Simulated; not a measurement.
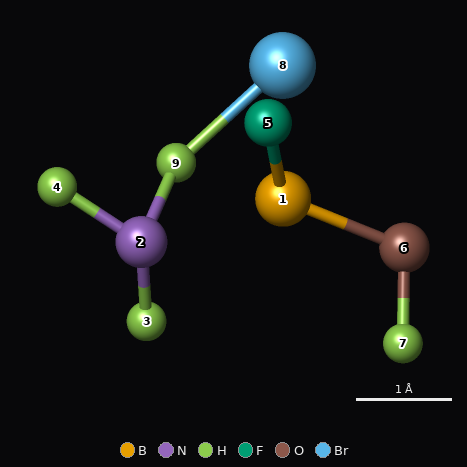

*The input geometry (ball-and-stick view, seen at a tilt; atoms are numbered from 1 in the order of the input).*

Bond lengths as drawn: Br–H 1.52 Å, B–F 1.32 Å, B–O 1.41 Å, H–N 1.06 to 1.15 Å and H–O 1.01 Å.

Geometry relaxation, with input and output: BNH4BrOF

System: BNH4BrOF.
Method: RKS PBE-D4/def2-SVP.

The input holds or restrains some coordinates. It belongs to a series of runs on one base structure; here: pulled along the bonds that form and break, towards end A. Figures and captions count atoms from 1; the log counts them from 0 in places.

What the program printed
```
The last accepted step is kept in [file] (removed where the run ends without a failure and the disk answers)
Engine: dft, aarch64-unknown-linux-gnu
Functional definition: PBE
  parameter kappa = 0.804
  parameter beta = 0.06672455060314922
  exchange = pbe_x(kappa = kappa, mu = beta*pi^2/3)
  correlation = pbe_c(beta = beta)
1194 factors; their error is unknown
mean field evaluation 1: about -77001.0571 eV, gradient 7.4e1 eV
mean field evaluation 2: about -76968.0944 eV, gradient 1.4e2 eV
mean field evaluation 4: about -77010.8680 eV, gradient 1.1e1 eV
mean field evaluation 8: about -77011.0663 eV, gradient 8.1e-2 eV
mean field evaluation 16: about -77010.9792 eV, gradient 1.3e-4 eV
mean field -77010.97919160 eV, -2830.1012853749 hartree, gradient 2.3e-5 eV, S^2 0.000000; 0 other end points of the search recorded, 0 dependent functions left out
the calculation of the forces begins
reference -77010.97922497 eV, -2830.1012866012 hartree; 34, 34 occupied and 74, 74 virtual orbitals, 1194 factors
relax step   1: F+E_penalty+E_count = -77011.16352400 eV  Δ(F+E_penalty+E_count) = +0.000e0 eV  max|allowed force component| = 5.342e0 eV/Å  E_restraint = 32.62063904 eV  max|allowed force component, restraints' pulls added| = 3.510e1 eV/Å  Δτ_max = 0.0000 Å  (28 SCF iters, accepted)
  distance B 0 - Br 7 = 2.3401 Å
  distance H 8 - N 1 = 1.1458 Å
  distance B 0 - N 1 = 1.9000 Å
  distance H 8 - Br 7 = 1.5197 Å
these checks for a lower state are left out or cut short: starts, cluster_reference, orbital_swaps, neighbouring_geometries, increment
1194 factors; their error is unknown
mean field -77011.53543274 eV, -2830.1217268597 hartree, gradient 1.6e-5 eV, S^2 0.000000; 0 other end points of the search recorded, 0 dependent functions left out
[... from here on the field's lines of each further geometry are left out, up to the last ...]
relax step   2: F+E_penalty+E_count = -77011.71662619 eV  Δ(F+E_penalty+E_count) = -5.531e-1 eV  max|allowed force component| = 2.405e0 eV/Å  E_restraint = 17.36895530 eV  max|allowed force component, restraints' pulls added| = 2.483e1 eV/Å  Δτ_max = 0.1949 Å  (35 SCF iters, accepted)
relax step   3: F+E_penalty+E_count = -77012.06749640 eV  Δ(F+E_penalty+E_count) = -3.509e-1 eV  max|allowed force component| = 2.287e0 eV/Å  E_restraint = 5.52308359 eV  max|allowed force component, restraints' pulls added| = 1.377e1 eV/Å  Δτ_max = 0.1950 Å  (34 SCF iters, accepted)
relax step   4: F+E_penalty+E_count = -77012.65202449 eV  Δ(F+E_penalty+E_count) = -5.845e-1 eV  max|allowed force component| = 2.379e0 eV/Å  E_restraint = 0.58595549 eV  max|allowed force component, restraints' pulls added| = 4.876e0 eV/Å  Δτ_max = 0.1947 Å  (37 SCF iters, accepted)
relax step   5: F+E_penalty+E_count = -77013.51721149 eV  Δ(F+E_penalty+E_count) = -8.652e-1 eV  max|allowed force component| = 1.928e0 eV/Å  E_restraint = 0.07008830 eV  max|allowed force component, restraints' pulls added| = 1.828e0 eV/Å  Δτ_max = 0.1945 Å  (37 SCF iters, accepted)
relax step   6: F+E_penalty+E_count = -77013.83041237 eV  Δ(F+E_penalty+E_count) = -3.132e-1 eV  max|allowed force component| = 1.344e0 eV/Å  E_restraint = 0.06936841 eV  max|allowed force component, restraints' pulls added| = 1.461e0 eV/Å  Δτ_max = 0.2000 Å  (34 SCF iters, accepted)
relax step   7: F+E_penalty+E_count = -77013.97817403 eV  Δ(F+E_penalty+E_count) = -1.478e-1 eV  max|allowed force component| = 1.269e0 eV/Å  E_restraint = 0.06305972 eV  max|allowed force component, restraints' pulls added| = 8.756e-1 eV/Å  Δτ_max = 0.1872 Å  (34 SCF iters, accepted)
relax step   8: F+E_penalty+E_count = -77014.03587445 eV  Δ(F+E_penalty+E_count) = -5.770e-2 eV  max|allowed force component| = 1.553e0 eV/Å  E_restraint = 0.08125121 eV  max|allowed force component, restraints' pulls added| = 8.677e-1 eV/Å  Δτ_max = 0.1508 Å  (30 SCF iters, accepted)
relax step   9: F+E_penalty+E_count = -77014.07053987 eV  Δ(F+E_penalty+E_count) = -3.467e-2 eV  max|allowed force component| = 1.729e0 eV/Å  E_restraint = 0.07534049 eV  max|allowed force component, restraints' pulls added| = 3.499e-1 eV/Å  Δτ_max = 0.0803 Å  (29 SCF iters, accepted)
relax step  10: F+E_penalty+E_count = -77014.10741508 eV  Δ(F+E_penalty+E_count) = -3.688e-2 eV  max|allowed force component| = 1.894e0 eV/Å  E_restraint = 0.08382094 eV  max|allowed force component, restraints' pulls added| = 2.371e-1 eV/Å  Δτ_max = 0.0829 Å  (29 SCF iters, accepted)
the calculation of the forces begins
reference -77013.95083917 eV, -2830.2104914088 hartree; 34, 34 occupied and 74, 74 virtual orbitals, 1194 factors
relax step  11: F+E_penalty+E_count = -77014.11593727 eV  Δ(F+E_penalty+E_count) = -8.522e-3 eV  max|allowed force component| = 1.687e0 eV/Å  E_restraint = 0.06930276 eV  max|allowed force component, restraints' pulls added| = 7.167e-2 eV/Å  Δτ_max = 0.1778 Å  (35 SCF iters, accepted)
  distance B 0 - Br 7 = 3.2491 Å
  distance H 8 - N 1 = 2.2507 Å
  distance B 0 - N 1 = 1.4962 Å
  distance H 8 - Br 7 = 1.5106 Å
1194 factors; their error is unknown
mean field evaluation 96: about -77014.0375 eV, gradient 1.4e-1 eV
```

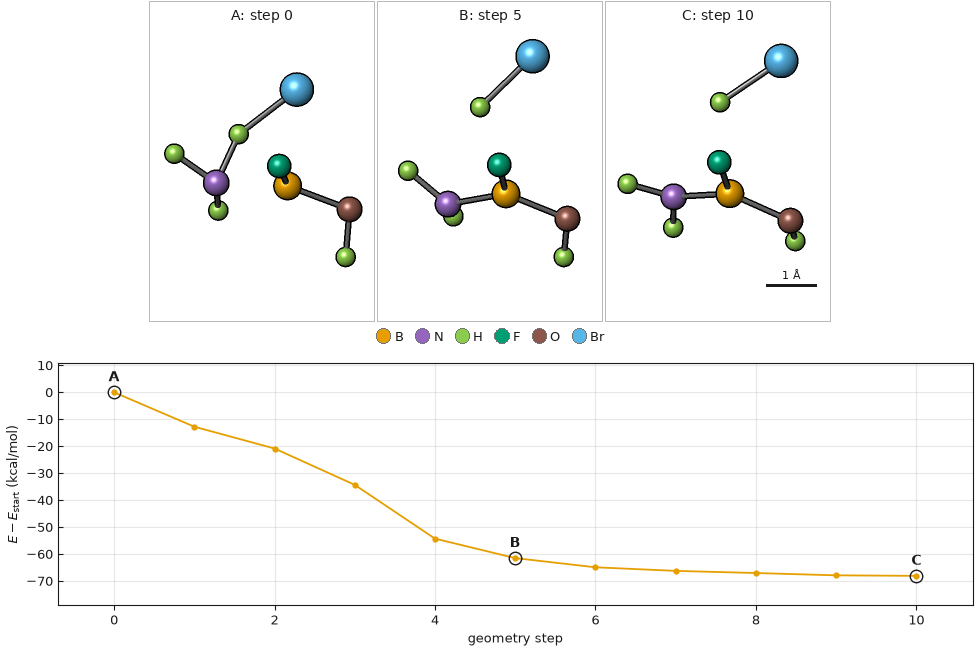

*Frames of the restrained relaxation (ball-and-stick view, seen at a tilt) above the curves, on which the letters mark them (the first geometry is step 0 here and step 1 in the log).*

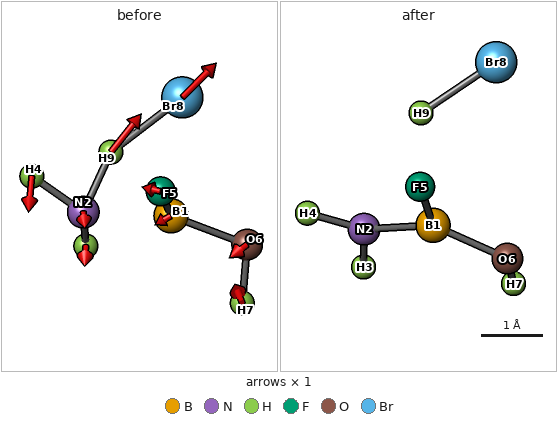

*Before (left) and after (right) the restrained relaxation, at one scale (ball-and-stick view, seen at a tilt). The red arrows give the displacements, at true length.*

Br8 moves most after the best rigid fit: 0.86 Å. Largest moves by element: Br 0.86 Å, H 0.84 Å, O 0.42 Å, F 0.36 Å, N 0.36 Å, B 0.32 Å. Among the contacts that change: N2–H9 1.146 → 2.251 Å, B1–N2 1.900 → 1.496 Å, B1–O6 1.410 → 1.363 Å, N2–H3 1.060 → 1.019 Å. Bonds break: N2–H9 (1.15 → 2.25 Å). Among the angles that change: H3–N2–H4 120.0° → 113.0°, B1–O6–H7 109.5° → 113.8°, F5–B1–O6 120.0° → 117.9°. The energy falls by 68.1 kcal/mol in 10 geometry steps. The largest force component goes from 5.3 to 1.7 eV/Å. (Atoms are counted from 1 in the order of the input.)

```
mean field -77013.95080620 eV, -2830.2104901971 hartree, gradient 2.2e-5 eV, S^2 0.000000; 1 other end points of the search recorded, 0 dependent functions left out
the calculation of the forces begins
reference -77013.95083917 eV, -2830.2104914088 hartree; 34, 34 occupied and 74, 74 virtual orbitals, 1194 factors
Total energy: -77014.11597024 eV, -2830.2165598636 hartree
Atom 0 at     0.068491    -0.191455     0.222282 Å, force    -0.013357    -0.386263     1.603964 eV/Å
Atom 1 at     0.027825    -0.342453     1.710262 Å, force     0.033247     0.490766    -1.686597 eV/Å
Atom 2 at    -0.778585    -0.720267     2.205965 Å, force    -0.025110    -0.013771    -0.009596 eV/Å
Atom 3 at     0.901618    -0.450889     2.227919 Å, force    -0.004420     0.002771    -0.055314 eV/Å
Atom 4 at     1.264167     0.042191    -0.338015 Å, force    -0.047773    -0.032382     0.041458 eV/Å
Atom 5 at    -1.014461    -0.286738    -0.599733 Å, force     0.071670    -0.045851     0.068631 eV/Å
Atom 6 at    -1.853495    -0.418857    -0.128588 Å, force     0.000880     0.022080    -0.010099 eV/Å
Atom 7 at    -0.575546     2.974039     0.570600 Å, force     0.167958    -0.590421     0.842351 eV/Å
Atom 8 at    -0.292013     1.881230     1.574208 Å, force    -0.183096     0.553071    -0.794798 eV/Å
Dipole moment:    -0.319646    -0.520040     0.663391 e Å
```

Trajectory as extended XYZ (Å, eV, eV/Å), 11 frames, from step=1 to step=11
```
9
Properties=species:S:1:pos:R:3:forces:R:3 step=1 energy=-77011.16352
B     0.0000    0.0000    0.0000   -1.7748   3.1199   1.1847
N     0.0000    0.0000    1.9000    0.3229  -2.0684  -0.0045
H    -0.8770   -0.2713    2.4300    1.5226  -0.3182  -0.2314
H     0.8770    0.2713    2.4300   -0.7168  -1.7561  -0.1715
F     1.1431    0.0000   -0.6600    0.6793  -0.9400   0.4993
O    -1.2211    0.0000   -0.7050    0.1927  -3.0155   1.3924
H    -1.7308   -0.8467   -0.4965    0.5023   1.1635  -0.4840
Br   -0.2927    2.2013    0.7379   -0.1343   5.3416  -3.3425
H    -0.1505    1.1322    1.8085   -0.5938  -1.5267   1.1574
9
Properties=species:S:1:pos:R:3:forces:R:3 step=2 energy=-77011.71663
B     0.0066   -0.1165    0.0256   -1.3807   2.2725   1.6181
N     0.0252   -0.1403    1.8542    0.3890   0.1447  -0.9017
H    -0.8639   -0.2816    2.4248    1.4730  -0.2224  -0.8190
H     0.8660    0.2479    2.4210   -1.3235  -1.6757  -1.0386
F     1.1464   -0.0100   -0.6520    0.0036  -0.6644   0.9223
O    -1.2121   -0.0218   -0.6890    1.1893  -2.2227   1.4698
H    -1.7332   -0.8442   -0.5009   -0.0286   0.6352  -0.1877
Br   -0.3133    2.3938    0.7605   -0.0013   2.4050  -0.6116
H    -0.1737    1.2595    1.8007   -0.3208  -0.6723  -0.4515
9
Properties=species:S:1:pos:R:3:forces:R:3 step=3 energy=-77012.06750
B     0.0132   -0.2414    0.0735   -0.8186   2.2874   1.9032
N     0.0607   -0.3157    1.7770    0.1070   1.1909  -0.0655
H    -0.8446   -0.2825    2.4023    1.8531  -0.3664  -1.8554
H     0.8416    0.2275    2.3929   -1.7095  -2.0513  -2.1346
F     1.1394   -0.0156   -0.6321   -0.3299  -0.7016   1.2001
O    -1.1894   -0.0442   -0.6665    1.5271  -1.9279   1.4527
H    -1.7376   -0.8388   -0.5002   -0.4398   0.2952  -0.0533
Br   -0.3308    2.5552    0.7933    0.0077   0.8908   0.5008
H    -0.2044    1.4423    1.8047   -0.1972   0.3828  -0.9481
9
Properties=species:S:1:pos:R:3:forces:R:3 step=4 energy=-77012.65202
B     0.0197   -0.3127    0.1403   -0.5220   2.2598   0.9549
N     0.0867   -0.4558    1.7051   -0.2475   2.2613   1.1199
H    -0.8047   -0.2940    2.3420    1.6032  -0.8117  -2.1180
H     0.8057    0.1730    2.3251   -1.2779  -2.2215  -2.3790
F     1.1324   -0.0392   -0.5916   -0.1927  -0.6762   1.2341
O    -1.1547   -0.0870   -0.6378    1.2663  -1.6261   1.3396
H    -1.7519   -0.8409   -0.4907   -0.5356   0.1326   0.0393
Br   -0.3482    2.7116    0.8169    0.0323   0.0766   0.7030
H    -0.2371    1.6317    1.8355   -0.1261   0.6053  -0.8937
9
Properties=species:S:1:pos:R:3:forces:R:3 step=5 energy=-77013.51721
B     0.0144   -0.2178    0.1849   -0.4944  -0.3036  -0.1322
N     0.0692   -0.4674    1.6680   -0.0115   1.9282   0.5050
H    -0.8231   -0.3594    2.2486    1.2552  -0.3139  -1.1081
H     0.8547    0.0436    2.2318   -1.3574  -1.4446  -1.4008
F     1.1740   -0.1088   -0.5144   -0.3226   0.1977   0.8823
O    -1.1297   -0.1854   -0.6511    0.9377  -0.7354   1.2787
H    -1.7807   -0.8762   -0.4106    0.0229   0.4159   0.0983
Br   -0.3666    2.9011    0.8564    0.0675  -0.5968   0.8673
H    -0.2642    1.7571    1.8313   -0.0974   0.8524  -0.9905
9
Properties=species:S:1:pos:R:3:forces:R:3 step=6 energy=-77013.83041
B     0.0495   -0.1945    0.1526   -0.6914  -0.5079   0.9114
N     0.0179   -0.4645    1.6256    0.6270   1.3441  -0.0747
H    -0.8659   -0.4026    2.1847    0.7384  -0.1546  -0.7542
H     0.8117   -0.0728    2.2095   -0.8379  -0.8447  -0.8160
F     1.2138    0.0018   -0.4992   -0.3400   0.1132   0.6003
O    -1.1030   -0.2508   -0.6124    0.7443  -0.2596   0.1214
H    -1.7604   -0.8425   -0.2145   -0.2287   0.1394   0.1198
Br   -0.3380    2.9432    0.8277    0.0211  -0.6343   0.8317
H    -0.2775    1.7695    1.7710   -0.0328   0.8044  -0.9396
9
Properties=species:S:1:pos:R:3:forces:R:3 step=7 energy=-77013.97817
B     0.0223   -0.1485    0.1834    0.0283  -0.8758   0.9493
N     0.0151   -0.4999    1.6406    0.2054   1.2693  -0.6693
H    -0.8684   -0.4785    2.1799    0.4184  -0.1347  -0.3427
H     0.8090   -0.1990    2.2485   -0.5120  -0.4128  -0.6090
F     1.1888    0.1678   -0.4165   -0.4182   0.0144   0.4010
O    -1.0853   -0.3116   -0.6170    0.4492  -0.0085   0.3007
H    -1.7803   -0.7996   -0.1448   -0.1482   0.0890  -0.0340
Br   -0.3282    3.0103    0.7754    0.0433  -0.7819   0.7396
H    -0.2250    1.7457    1.5954   -0.0661   0.8409  -0.7357
9
Properties=species:S:1:pos:R:3:forces:R:3 step=8 energy=-77014.03587
B     0.0449   -0.1820    0.2115   -0.0613  -0.2511   1.3435
N     0.0297   -0.5198    1.6647    0.0931   0.8509  -1.5529
H    -0.8387   -0.5375    2.1976   -0.0375  -0.1620   0.0519
H     0.8470   -0.3203    2.2474   -0.0359  -0.0903  -0.0997
F     1.1991    0.2374   -0.3323   -0.1345  -0.2682   0.0741
O    -1.0570   -0.2753   -0.5959   -0.3330  -0.4375   0.5370
H    -1.8251   -0.6604   -0.1077    0.5198   0.3044  -0.4525
Br   -0.3867    3.0182    0.6892    0.0434  -0.8584   0.7475
H    -0.2653    1.7265    1.4704   -0.0541   0.9122  -0.6488
9
Properties=species:S:1:pos:R:3:forces:R:3 step=9 energy=-77014.07054
B     0.0381   -0.1548    0.2077    0.2126  -0.8759   1.3640
N     0.0265   -0.4723    1.6692   -0.0725   0.9143  -1.7287
H    -0.8286   -0.5362    2.2177   -0.0602  -0.1290   0.0431
H     0.8628   -0.3458    2.2382    0.0732  -0.0074  -0.0163
F     1.2171    0.1621   -0.3538   -0.1890  -0.0063   0.1426
O    -1.0419   -0.3128   -0.6141   -0.1630  -0.0099   0.3499
H    -1.8246   -0.6349   -0.1236    0.1862   0.1131  -0.2337
Br   -0.4143    3.0322    0.7093    0.0413  -0.7739   0.6676
H    -0.2871    1.7493    1.4943   -0.0286   0.7751  -0.5884
9
Properties=species:S:1:pos:R:3:forces:R:3 step=10 energy=-77014.10742
B     0.0468   -0.1734    0.2040    0.0273  -0.5685   1.6817
N     0.0216   -0.4122    1.6794    0.0535   0.7440  -1.8937
H    -0.8177   -0.5981    2.2181   -0.1347  -0.1272   0.0900
H     0.8771   -0.3819    2.2295    0.0880  -0.0149   0.0371
F     1.2274    0.1339   -0.3509   -0.0646  -0.0400   0.0392
O    -1.0371   -0.3090   -0.6111   -0.0390  -0.0383   0.0856
H    -1.8367   -0.5958   -0.1355    0.0641   0.0592  -0.0849
Br   -0.4467    3.0128    0.6611    0.0578  -0.6137   0.6978
H    -0.2868    1.8104    1.5503   -0.0524   0.5993  -0.6527
9
Properties=species:S:1:pos:R:3:forces:R:3 step=11 energy=-77014.11594
B     0.0685   -0.1915    0.2223   -0.0134  -0.3863   1.6040
N     0.0278   -0.3425    1.7103    0.0332   0.4908  -1.6866
H    -0.7786   -0.7203    2.2060   -0.0251  -0.0138  -0.0096
H     0.9016   -0.4509    2.2279   -0.0044   0.0028  -0.0553
F     1.2642    0.0422   -0.3380   -0.0478  -0.0324   0.0415
O    -1.0145   -0.2867   -0.5997    0.0717  -0.0459   0.0686
H    -1.8535   -0.4189   -0.1286    0.0009   0.0221  -0.0101
Br   -0.5755    2.9740    0.5706    0.1680  -0.5904   0.8424
H    -0.2920    1.8812    1.5742   -0.1831   0.5531  -0.7948
```

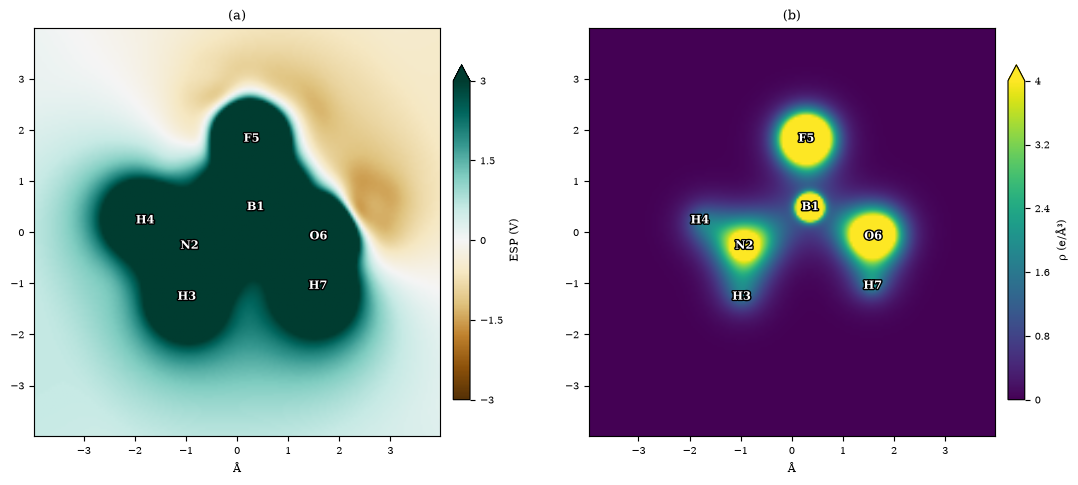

*(a) molecular electrostatic potential; (b) total electron density on the plane of atoms N2, B1 and O6.*

B–O (1.36 Å): ρ is about 2.1 e/Å³ halfway. O–H (0.97 Å): ρ at the midpoint is about 3.6 e/Å³, with its minimum of 2.3 e/Å³ about 0.8 Å from O. N–H (1.02 Å): ρ is about 2.7 e/Å³ halfway, with its minimum of 2.2 e/Å³ about 0.8 Å from N.

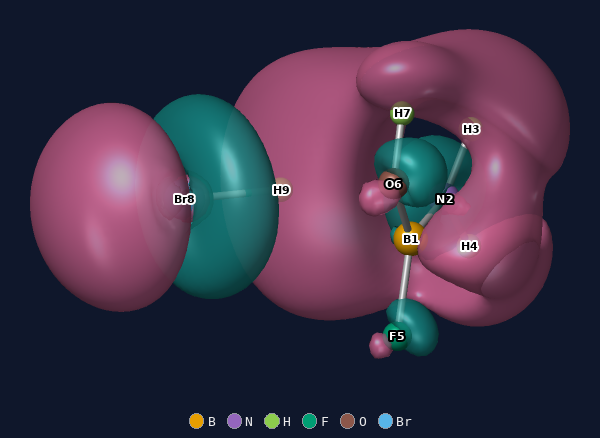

*The LUMO at ±0.06 Å⁻³ᐟ² (teal and pink are the two phases), seen from the side.*

By Hirshfeld shares it lies mainly on Br8 (40 %), H9 (30 %) and N2 (10 %). Its energy is −0.69 eV.

This output came from the following input.

Input
```yaml
crystal:
  periodic: [false, false, false]
  atoms:
    - { symbol: B, position_ang: [0.0, 0.0, 0.0] }
    - { symbol: "N", position_ang: [0.0, 0.0, 1.9] }
    - { symbol: H, position_ang: [-0.877, -0.2713, 2.43] }
    - { symbol: H, position_ang: [0.877, 0.2713, 2.43] }
    - { symbol: F, position_ang: [1.1431, 0.0, -0.66] }
    - { symbol: O, position_ang: [-1.2211, 0.0, -0.705] }
    - { symbol: H, position_ang: [-1.7308, -0.8467, -0.4965] }
    - { symbol: Br, position_ang: [-0.2927, 2.2013, 0.7379] }
    - { symbol: H, position_ang: [-0.1505, 1.1322, 1.8085] }
basis:
  gaussian: { orbitals: def2-SVP }
hamiltonian:
  xc: pbe
  dispersion: d4
relax:
  f_tol: 0.15
  max_steps: 25
  restrain:
    - { distance: [0, 7], at: 3.24, k: 30.0 }
    - { distance: [8, 1], at: 2.26, k: 30.0 }
    - { distance: [0, 1], at: 1.55, k: 30.0 }
    - { distance: [8, 7], at: 1.55, k: 30.0 }
output:
  orbitals: {}
```

Launch command:
```bash
dft run input.yaml --threads 2 --pin off --max-ram 3072MiB --backend cpu --events-out ev --progress --plain --runs-dir out
```

Key numbers

| quantity | value |
| --- | --- |
| outcome | converged under the restraints of the input |
| total energy | −77014.1160 eV |
| mean-field energy | −77013.9508 eV |
| largest force (length of the vector) at the end, held atoms and coordinates included | 1.757 eV/Å |
| hardware | 2 threads of Arm Neoverse V2, 24 GiB of memory available, shared host |
| wall time | 25 s (CPU time 48 s) |
| peak memory | 0.18 GiB |
